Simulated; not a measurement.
The compound is K2TcCl6 (started from the K2PtCl6 type) (Fm-3m).

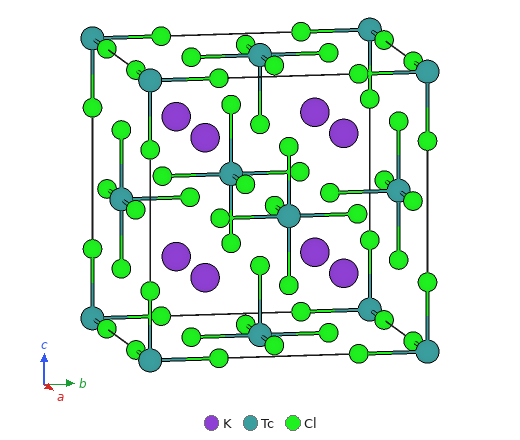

The structure (potassium purple, technetium teal, chlorine green). Some periodic images of atoms are drawn too.

The structure was built from a prototype and need not be the compound's stable phase.

The structure is cubic, space group Fm-3m (No. 225). Conventional cell: a = 9.324 Å, b = 9.324 Å, c = 9.324 Å, α = 90.00°, β = 90.00°, γ = 90.00°. K has 12 Cl at 3.30 Å nearest. Tc has 6 Cl at 2.31 Å nearest. Cl has 1 Tc at 2.31 Å and 4 K at 3.30 Å nearest. Farther neighbours and most contacts between anions are not listed.

```
K Tc Cl
1.0
     4.66207    0.00000    4.66207
     4.66207    4.66207    0.00000
     0.00000    4.66207    4.66207
K Tc Cl
2 1 6
Cartesian
  2.3310 2.3310 2.3310
  6.9931 6.9931 6.9931
  0.0000 0.0000 0.0000
  2.3098 4.6621 4.6621
  7.0144 4.6621 4.6621
  4.6621 4.6621 2.3098
  4.6621 4.6621 7.0144
  4.6621 2.3098 4.6621
  4.6621 7.0144 4.6621
```

The structure was relaxed with LDA. The structure type comes from a generator and need not be one that this composition takes. The structure was generated from a model, not taken from a measurement. The runs that relaxed it are not among those shown. The program's search for lower electronic states was switched off, so nothing shows that the state found is the lowest. PAW set soft_2, made with PBE.

A constrained-RPA run (non-magnetic LDA; Tc t2g + anion p, bands v20 to c1, 2×2×2 mesh, medium accuracy) builds 21 functions on bands 6.5 eV wide, with 39.0 electrons in the window. The bare on-site interaction is 14.8 eV and the bare J 0.59 eV.

Question: What U and J survive the screening?

On the Tc t2g shell, U = 4.79 eV (32 % of the bare value), U′ = 3.89 eV, J = 0.43 eV.

The parent state is non-magnetic and the interaction static (zero frequency); U depends on the window and the orbitals, so it belongs to this model alone. A window that holds the anion p bands defines a model with explicit ligands; its U belongs to that model and is not the U of DFT+U. Coarse meshes can leave U off its limit, most where the target bands are metallic.

Run time: 2.2 min on 4 threads of Arm Neoverse V2, shared host (SCF and constrained RPA, LDA, K2TcCl6, 9 atoms, k-mesh 4×4×4, cutoff 500 eV, screening k-mesh 2×2×2).

[Paths, hosts, dates, memory and timing lines, banners, echoed tables and standing remarks are left out of the program output.]

[Logs are printed without paths, hosts, clocks, repeated set-up lines and the standing remarks that a program may print on its own settings, such as how far it seeks lower states.]

[Runs of the session that timed out or met a known fault of the program may be left out.]

[Hosts, paths, dates, database ids (printed as entryN), source tags and the programs' standing remarks are cut or masked in the printed files.]
